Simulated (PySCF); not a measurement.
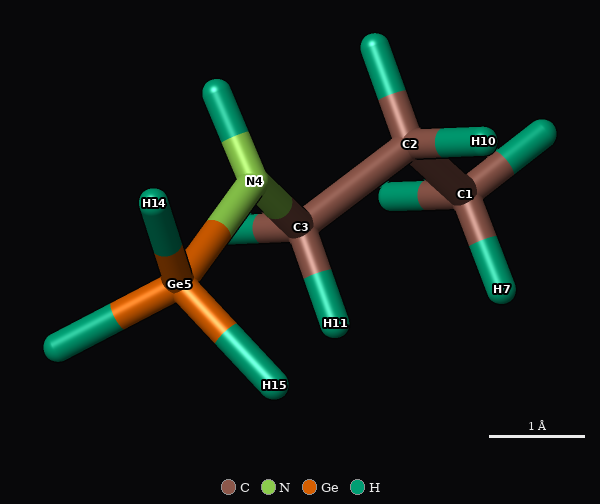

The input geometry (stick view, seen at a tilt; atoms are numbered from 1 in the order of the input). Sticks mark near contacts. Bond lengths as drawn: C–C 1.52 to 1.53 Å, C–H 1.09 to 1.10 Å, C–N 1.45 Å, Ge–H 1.49 to 1.51 Å, Ge–N 1.80 Å and H–N 1.01 Å.

## Excited-state calculation, with input and output: C$_{3}$H$_{11}$GeN

C$_{3}$H$_{11}$GeN, computed with TDDFT PBE0/def2-SVPD, vertical, gas phase, core orbitals frozen in the response (PySCF 2.14.0).

The geometry comes from this level: GFN2-xTB.

Log
```
coarse grid: 55272 points
cycle   1  E = -2251.7799925017  dE = -3.439e-01  |g| = 5.384e-01  |ddm| = 5.018e+00
cycle   2  E = -2251.7398826575  dE =  4.011e-02  |g| = 6.960e-01  |ddm| = 1.658e+00
cycle   3  E = -2251.8323664267  dE = -9.248e-02  |g| = 8.777e-02  |ddm| = 1.006e+00
cycle   4  E = -2251.8339511806  dE = -1.585e-03  |g| = 2.619e-02  |ddm| = 1.394e-01
cycle   5  E = -2251.8340912013  dE = -1.400e-04  |g| = 4.426e-03  |ddm| = 3.844e-02
cycle   6  E = -2251.8340959099  dE = -4.709e-06  |g| = 1.457e-03  |ddm| = 9.508e-03
final grid: 116752 points
cycle   7  E = -2251.8341575768  dE =  4.931e-08  |g| = 1.700e-03  |ddm| = 1.075e-02
cycle   8  E = -2251.8341572506  dE =  3.262e-07  |g| = 2.048e-03  |ddm| = 4.749e-03
cycle   9  E = -2251.8341582731  dE = -1.023e-06  |g| = 9.200e-05  |ddm| = 2.473e-03
cycle  10  E = -2251.8341582746  dE = -1.424e-09  |g| = 1.971e-05  |ddm| = 1.407e-04
cycle  11  E = -2251.8341582747  dE = -9.595e-11  |g| = 7.570e-06  |ddm| = 3.756e-05
```

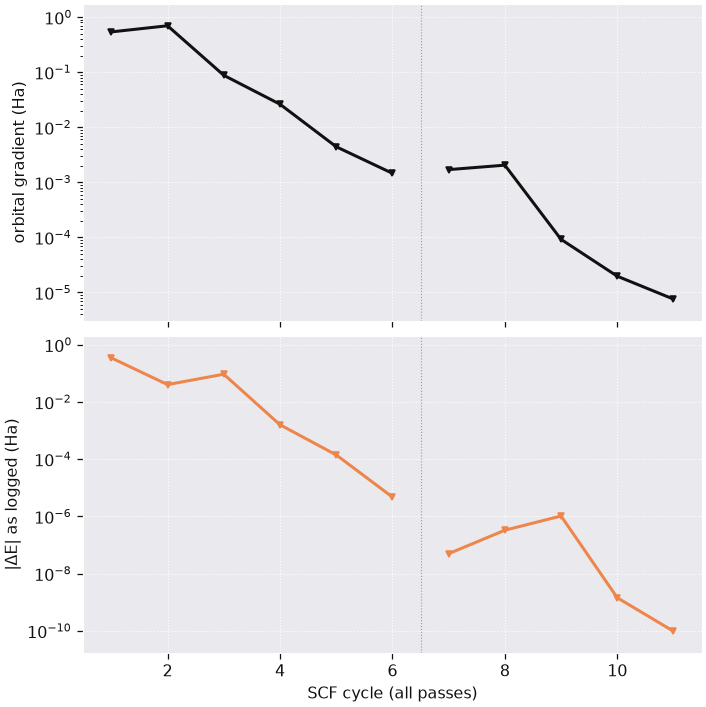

Convergence of the self-consistent field: orbital gradient and size of the energy change against the SCF cycle. The dotted line marks the change from a coarse to the final integration grid. The first 6 cycles use a coarse grid, the final grid takes over at cycle 7, and the field converges after 11 cycles in all.

```
converged SCF energy = -2251.8341582747

Static polarisability (au): isotropic 77.463, principal 67.370 70.923 94.096

Singlet excitations
state   eV       nm        f      main configurations
  1   5.5877    221.9   0.01055   H->L 0.95
  2   6.2647    197.9   0.03242   H->L+1 0.94
  3   6.6194    187.3   0.00619   H->L+2 0.92
  4   6.7381    184.0   0.00758   H->L+3 0.88
  5   6.9655    178.0   0.00554   H->L+4 0.88
  6   7.3256    169.2   0.02841   H->L+5 0.86

Triplet excitations (Tamm-Dancoff, eV): 5.3018 5.9782
```

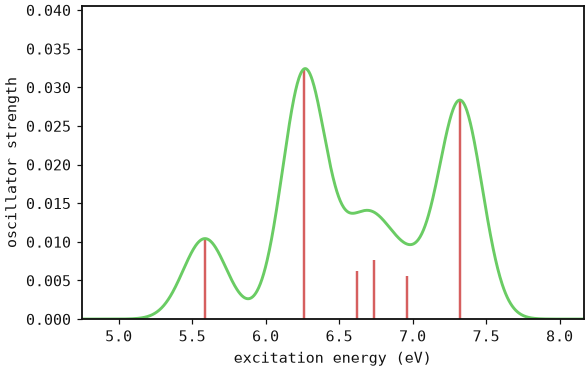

Computed excitations as sticks (degenerate states added up, dark ones marked on the axis), with a Gaussian envelope of 0.35 eV full width at half maximum, scaled to the tallest. Of the 6 states the lowest lies at 5.59 eV (f = 0.011); the strongest line is at 6.26 eV, or 198 nm (f = 0.032).

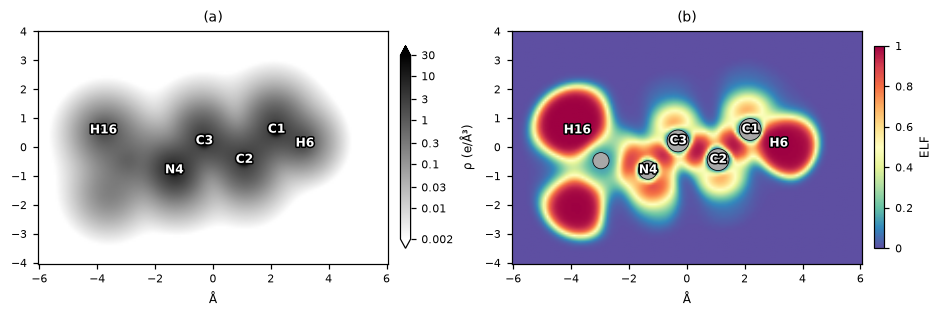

(a) total electron density; (b) electron localisation function on the plane of atoms C1, C2 and C3. Grey discs, where drawn, cover atomic cores. C–N (1.45 Å): ρ at the midpoint is about 1.9 e/Å³; the ELF peaks at about 0.95 between the atoms (a shared electron pair). C–C (1.52 Å): ρ at the midpoint is about 1.6 e/Å³; the ELF peaks at about 0.95 between the atoms (a covalent bond).

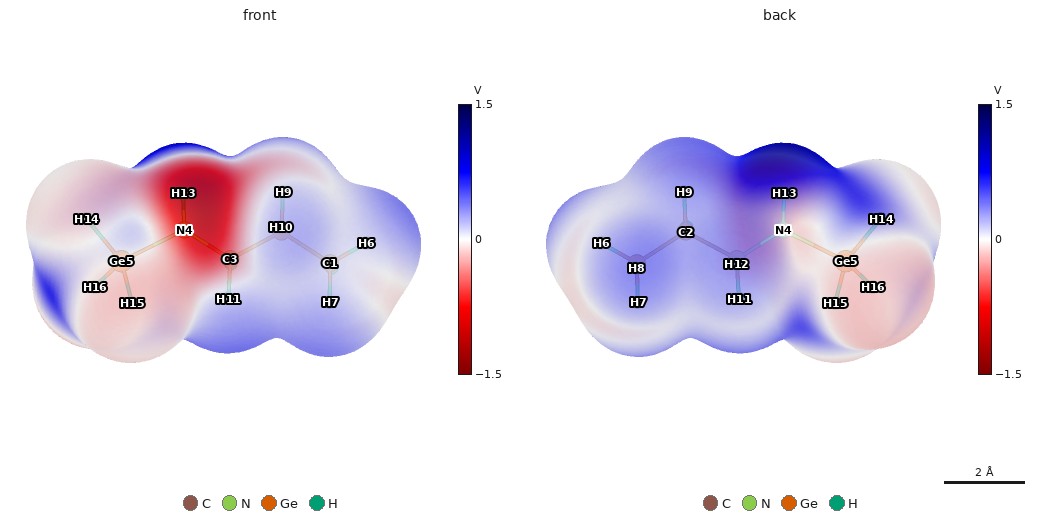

The molecular electrostatic potential painted on the density surface at 0.001 e/bohr³, seen face on and from behind; red is negative and blue positive.

This output came from the following input.

Input file
```
{"job": {"kind": "uv", "xc": "PBE0", "basis": "def2-SVPD", "nstates": 6, "ntriplets": 2}, "charge": 0, "multiplicity": 1}
C     -2.508761     0.021341    -0.417536
C     -1.202285    -0.688518    -0.088074
C      0.005288     0.224997    -0.292581
N      1.234384    -0.446695     0.088972
Ge     2.690360     0.443521     0.672065
H     -3.354573    -0.645776    -0.268556
H     -2.639760     0.891710     0.221884
H     -2.513133     0.354252    -1.453567
H     -1.091027    -1.570808    -0.723324
H     -1.212489    -1.025406     0.950007
H     -0.095127     1.109974     0.343142
H      0.025930     0.567430    -1.337906
H      1.403107    -1.250593    -0.500649
H      3.681403    -0.607034     1.045168
H      2.241627     1.230306     1.860798
H      3.327458     1.400244    -0.308803
```

The first line tells a small driver script what to run in PySCF; the rest is the geometry in Å.

Command:
```bash
OMP_NUM_THREADS=1 python <driver script> task.json out
```

Summary

```csv
quantity,value
outcome,converged
total energy,−2251.834158 hartree
HOMO,−6.53 eV
LUMO,0.40 eV
dipole moment,0.84 D
mean polarisability,77.46 a.u.
lowest singlet excitation,5.59 eV
hardware,"1 CPU thread, shared host"
wall time,29 s
peak memory,0.86 GiB
```

Remarks

Spin–orbit coupling is left out, which matters for the heavy atoms.

Hardware: one thread of Arm Neoverse V2. The machine was shared with other jobs.
